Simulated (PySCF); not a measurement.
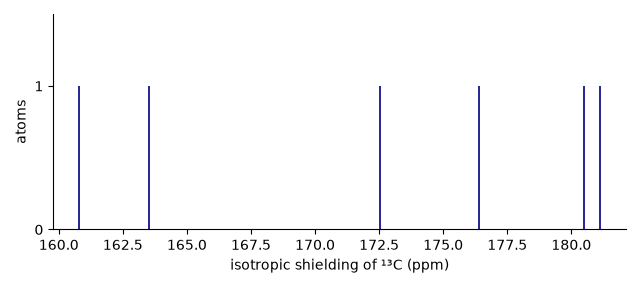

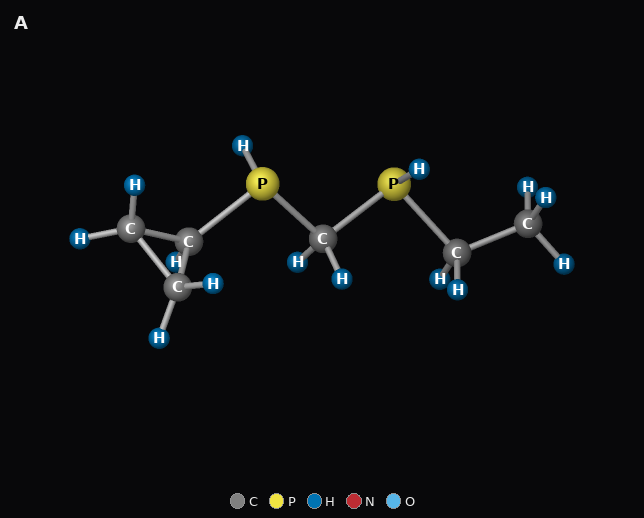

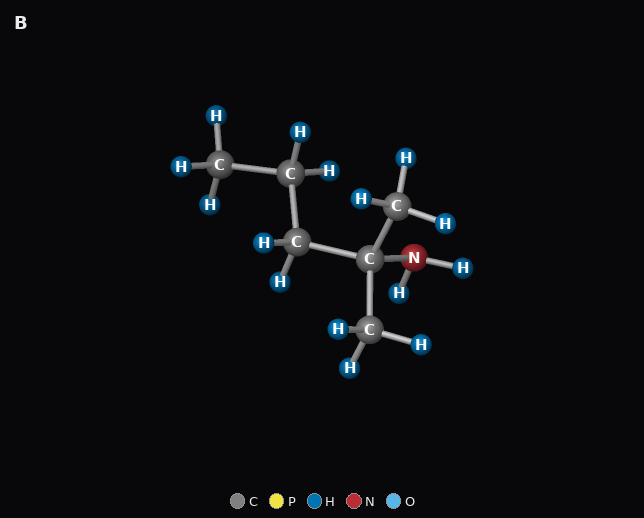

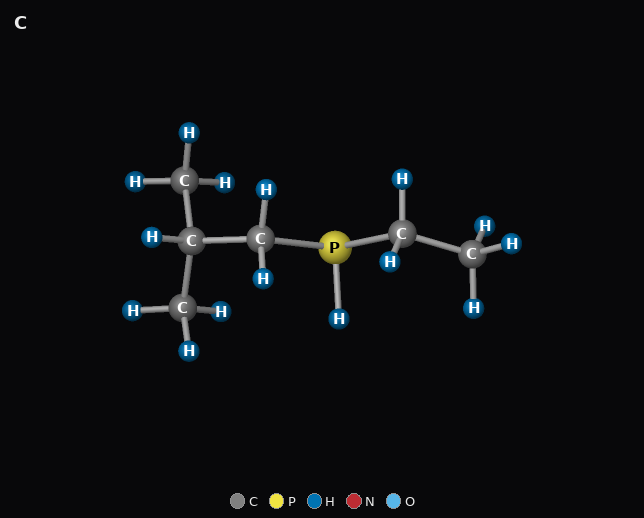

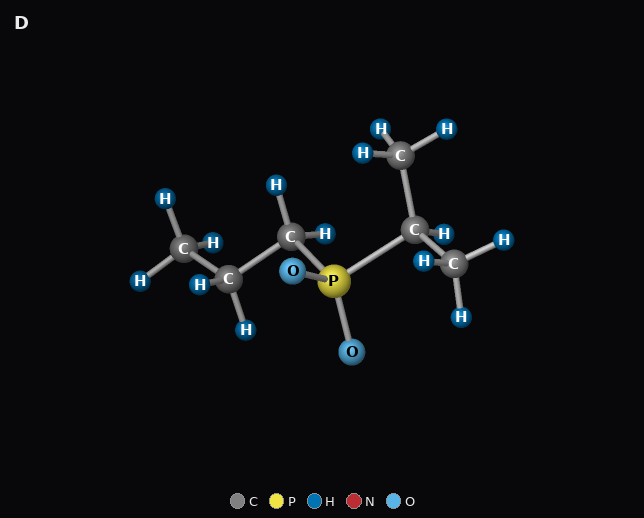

The sticks are computed shieldings of one of the molecules, for one fixed geometry (GFN2-xTB) with near-equal lines merged to their mean. Low shielding means a high chemical shift. Method: GIAO PBE0/pcSseg-1 NMR shielding, non-relativistic, gas phase (PySCF 2.14.0).

Which molecule gives this pattern?

A, `CCPCPC1CC1`. Its 6 C atoms give lines at 160.8, 163.5, 172.5, 176.4, 180.5, 181.1 ppm.

The geometry is semi-empirical. Around P such bond lengths and angles can be off by a tenth of an ångström or more and by several degrees, and values that hang on the shape move with them.

Timing: 4 timed runs behind this (PBE0/pcSseg-1 NMR shielding; inputs of 22 to 23 atoms) needed 22 s to 2.9 min of wall time each, on one thread of AMD EPYC 9B45 (where recorded). Some hosts were shared with other jobs.
